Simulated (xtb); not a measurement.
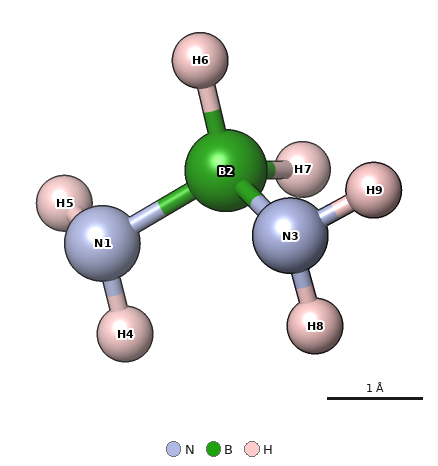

Fig. 1: The input geometry (ball-and-stick view, seen at a tilt; atoms are numbered from 1 in the order of the input).

**Geometry relaxation of BN$_{2}$H$_{6}$ (charge −1) (part 1 of 2)**

- system: BN$_{2}$H$_{6}$, charge −1, SMILES N[BH2-]N
- method: GFN2-xTB (xtb 6.7.1 later snapshot)

The geometry comes from this level: GFN2-xTB.

Input (mol.xyz):
```
9
start
N     -0.99009     0.62237    -0.70967
B      0.34022     0.32656     0.03584
N      0.07113    -0.69154     1.17760
H     -1.33237    -0.23894    -1.13186
H     -0.78857     1.24384    -1.48994
H      0.78289     1.36465     0.50965
H      1.21689    -0.14378    -0.78462
H     -0.25906    -1.56569     0.77208
H      0.95897    -0.91746     1.62091
```

Machine: 1 thread of Arm Neoverse V1, 24 GiB of memory available, shared host.

Command:
```bash
xtb mol.xyz --chrg -1 --uhf 0 --opt vtight | tee mol.out
```

What the program printed:
```
* xtb version 6.7.1
   ID    Z sym.   atoms
    1    7 N      1, 3
    2    5 B      2
    3    1 H      4-9

           -------------------------------------------------
          |                Calculation Setup                |
           -------------------------------------------------

          program call               : xtb mol.xyz --chrg -1 --uhf 0 --opt vtight
          coordinate file            : mol.xyz
          omp threads                :                     1

           -------------------------------------------------
          |                 G F N 2 - x T B                 |
           -------------------------------------------------

      * Hamiltonian:
        H0-scaling (s, p, d)           1.850000    2.230000    2.230000
        zeta-weighting                 0.500000
      * Dispersion:
        s8                             2.700000
        a1                             0.520000
        a2                             5.000000
        s9                             5.000000
      * Repulsion:
        kExp                           1.500000    1.000000
        rExp                           1.000000
      * Coulomb:
        alpha                          2.000000
        third order                    shell-resolved
        anisotropic                    true
        a3                             3.000000
        a5                             4.000000
        cn-shift                       1.200000
        cn-exp                         4.000000
        max-rad                        5.000000

          ...................................................
          :                      SETUP                      :
          :.................................................:
          :  # basis functions                  18          :
          :  # atomic orbitals                  18          :
          :  # shells                           12          :
          :  # electrons                        20          :
          :  max. iterations                   250          :
          :  Hamiltonian                  GFN2-xTB          :
          :  restarted?                      false          :
          :  GBSA solvation                  false          :
          :  PC potential                    false          :
          :  electronic temp.          300.0000000     K    :
          :  accuracy                    1.0000000          :
          :  -> integral cutoff          0.2500000E+02      :
          :  -> integral neglect         0.1000000E-07      :
          :  -> SCF convergence          0.1000000E-05 Eh   :
          :  -> wf. convergence          0.1000000E-03 e    :
          :  Broyden damping             0.4000000          :
          :  net charge                         -1          :
          :  unpaired electrons                  0          :
          ...................................................

 iter      E             dE          RMSdq      gap      omega  full diag
   1    -10.1495970 -0.101496E+02  0.741E+00   10.81       0.0  T
   2    -10.3761434 -0.226546E+00  0.484E+00   10.59       1.0  T
   3    -10.3944193 -0.182760E-01  0.251E+00   10.82       1.0  T
   4    -10.3985710 -0.415165E-02  0.958E-01   10.64       1.0  T
   5    -10.4055193 -0.694827E-02  0.348E-01   10.66       1.0  T
   6    -10.4060562 -0.536986E-03  0.109E-01   10.64       1.0  T
   7    -10.4061165 -0.602818E-04  0.142E-02   10.65       2.4  T
   8    -10.4061178 -0.122845E-05  0.262E-03   10.65      12.7  T
   9    -10.4061178 -0.257153E-08  0.120E-03   10.65      27.7  T
  10    -10.4061178 -0.653417E-08  0.110E-04   10.65     302.5  T
  11    -10.4061178 -0.796163E-10  0.312E-05   10.65    1068.2  T

   *** convergence criteria satisfied after 11 iterations ***

         #    Occupation            Energy/Eh            Energy/eV
      -------------------------------------------------------------
         1        2.0000           -0.3560922              -9.6898
       ...           ...                  ...                  ...
         4        2.0000           -0.2671388              -7.2692
         5        2.0000           -0.2629071              -7.1541
         6        2.0000           -0.2079702              -5.6592
         7        2.0000           -0.1896223              -5.1599
         8        2.0000           -0.1653445              -4.4993
         9        2.0000           -0.1392524              -3.7892
        10        2.0000           -0.1179331              -3.2091 (HOMO)
        11                          0.2733451               7.4381 (LUMO)
        12                          0.3239618               8.8154
        13                          0.3795735              10.3287
        14                          0.3969549              10.8017
        15                          0.4403398              11.9823
       ...                                ...                  ...
        18                          0.5734680              15.6049
      -------------------------------------------------------------
                  HL-Gap            0.3912782 Eh           10.6472 eV
             Fermi-level            0.0777060 Eh            2.1145 eV

 SCC (total)                   0 d,  0 h,  0 min,  0.003 sec
 SCC setup                      ...        0 min,  0.000 sec (  1.991%)
 Dispersion                     ...        0 min,  0.000 sec (  1.171%)
 classical contributions        ...        0 min,  0.000 sec (  0.282%)
 integral evaluation            ...        0 min,  0.000 sec (  9.873%)
 iterations                     ...        0 min,  0.002 sec ( 60.913%)
 molecular gradient             ...        0 min,  0.001 sec ( 21.711%)
 printout                       ...        0 min,  0.000 sec (  3.593%)

         :::::::::::::::::::::::::::::::::::::::::::::::::::::
         ::                     SUMMARY                     ::
         :::::::::::::::::::::::::::::::::::::::::::::::::::::
         :: total energy             -10.311257409682 Eh    ::
         :: gradient norm              0.000725970304 Eh/a0 ::
         :: HOMO-LUMO gap             10.647222702049 eV    ::
         ::.................................................::
         :: SCC energy               -10.406117050748 Eh    ::
         :: -> isotropic ES            0.196099660998 Eh    ::
         :: -> anisotropic ES          0.010428678361 Eh    ::
         :: -> anisotropic XC          0.007185948846 Eh    ::
         :: -> dispersion             -0.005599897784 Eh    ::
         :: repulsion energy           0.094859641066 Eh    ::
         :: add. restraining           0.000000000000 Eh    ::
         :: total charge              -1.000000000000 e     ::
         :::::::::::::::::::::::::::::::::::::::::::::::::::::

      -----------------------------------------------------------
     |                   =====================                   |
     |                        A N C O P T                        |
     |                   =====================                   |
     |               Approximate Normal Coordinate               |
     |                Rational Function Optimizer                |
      -----------------------------------------------------------

          ...................................................
          :                      SETUP                      :
          :.................................................:
          :   optimization level         verytight          :
          :   max. optcycles                   200          :
          :   ANC micro-cycles                  20          :
          :   degrees of freedom                21          :
          :.................................................:
          :   RF solver                   davidson          :
          :   write xtbopt.log                true          :
          :   linear?                        false          :
          :   energy convergence         0.1000000E-06 Eh   :
          :   grad. convergence          0.2000000E-03 Eh/α :
          :   maximum RF displ.          1.0000000          :
          :   Hlow (freq-cutoff)         0.1000000E-01      :
          :   Hmax (freq-cutoff)         5.0000000          :
          :   S6 in model hess.         20.0000000          :
          ...................................................

generating ANC from exact Hessian ...
Using Lindh-Hessian (1995)
 Shifting diagonal of input Hessian by    1.6362649859496502E-003
 Lowest  eigenvalues of input Hessian
    0.000000    0.000000    0.000000    0.000000    0.000000    0.000000
    0.010000    0.011696    0.017072    0.020976    0.024025    0.030830
    0.040254    0.066087    0.074564    0.113875    0.156446    0.201025
 Highest eigenvalues
    0.746927    0.750708    1.144769    1.192932    1.248637    1.259824

........................................................................
.............................. CYCLE    1 ..............................
........................................................................

 iter      E             dE          RMSdq      gap      omega  full diag
   1    -10.4061178 -0.104061E+02  0.879E-06   10.65       0.0  T
   2    -10.4061178 -0.589750E-12  0.547E-06   10.65    6095.0  T
   3    -10.4061178 -0.145661E-12  0.219E-06   10.65   15233.1  T
     SCC iter.                  ...        0 min,  0.001 sec
     gradient                   ...        0 min,  0.001 sec
 * total energy  :   -10.3112574 Eh     change       -0.6689760E-11 Eh
   gradient norm :     0.0007260 Eh/α   predicted     0.0000000E+00 (-100.00%)
   displ. norm   :     0.0071175 α      lambda       -0.1120048E-05
   maximum displ.:     0.0051920 α      in ANC's #1, #5, #10, ...

........................................................................
.............................. CYCLE    2 ..............................
........................................................................

 iter      E             dE          RMSdq      gap      omega  full diag
   1    -10.4061395 -0.104061E+02  0.101E-02   10.66       0.0  T
   2    -10.4061395 -0.114360E-07  0.585E-03   10.66       5.7  T
   3    -10.4061395  0.283284E-08  0.914E-04   10.66      36.5  T
   4    -10.4061395 -0.485111E-08  0.313E-04   10.66     106.5  T
     SCC iter.                  ...        0 min,  0.001 sec
     gradient                   ...        0 min,  0.001 sec
 * total energy  :   -10.3112580 Eh     change       -0.5820028E-06 Eh
   gradient norm :     0.0003758 Eh/α   predicted    -0.5598908E-06 (  -3.80%)
   displ. norm   :     0.0091827 α      lambda       -0.1064333E-05
   maximum displ.:     0.0071401 α      in ANC's #1, #5, #3, ...

........................................................................
.............................. CYCLE    3 ..............................
........................................................................

 iter      E             dE          RMSdq      gap      omega  full diag
   1    -10.4061338 -0.104061E+02  0.104E-02   10.65       0.0  T
   2    -10.4061338 -0.233784E-07  0.600E-03   10.65       5.6  T
   3    -10.4061338 -0.158672E-08  0.100E-03   10.65      33.3  T
   4    -10.4061338 -0.708729E-09  0.359E-04   10.65      93.0  T
     SCC iter.                  ...        0 min,  0.001 sec
     gradient                   ...        0 min,  0.001 sec
 * total energy  :   -10.3112587 Eh     change       -0.7222463E-06 Eh
   gradient norm :     0.0002367 Eh/α   predicted    -0.5337221E-06 ( -26.10%)
   displ. norm   :     0.0030754 α      lambda       -0.1687285E-06
   maximum displ.:     0.0021549 α      in ANC's #1, #7, #3, ...

........................................................................
.............................. CYCLE    4 ..............................
........................................................................

 iter      E             dE          RMSdq      gap      omega  full diag
   1    -10.4061034 -0.104061E+02  0.530E-03   10.65       0.0  T
   2    -10.4061034 -0.704619E-09  0.316E-03   10.65      10.5  T
   3    -10.4061034  0.196691E-09  0.225E-04   10.65     148.2  T
   4    -10.4061034 -0.428708E-09  0.101E-04   10.65     331.4  T
     SCC iter.                  ...        0 min,  0.001 sec
     gradient                   ...        0 min,  0.001 sec
 * total energy  :   -10.3112588 Eh     change       -0.5146564E-07 Eh
   gradient norm :     0.0000994 Eh/α   predicted    -0.8445408E-07 (  64.10%)
   displ. norm   :     0.0017776 α      lambda       -0.9319581E-07
   maximum displ.:     0.0014956 α      in ANC's #7, #1, #2, ...

   *** GEOMETRY OPTIMIZATION CONVERGED AFTER 4 ITERATIONS ***

------------------------------------------------------------------------
 total energy gain   :        -0.0000014 Eh       -0.0009 kcal/mol
 total RMSD          :         0.0052887 a0        0.0028 Å
 total power (kW/mol):        -0.0008899 (step)   -0.4728 (real)
------------------------------------------------------------------------
```

The xtb run behind this (9 atoms in its input) took 0.03 s of wall time on one thread of Arm Neoverse V1. The machine was shared, so the time is rough.
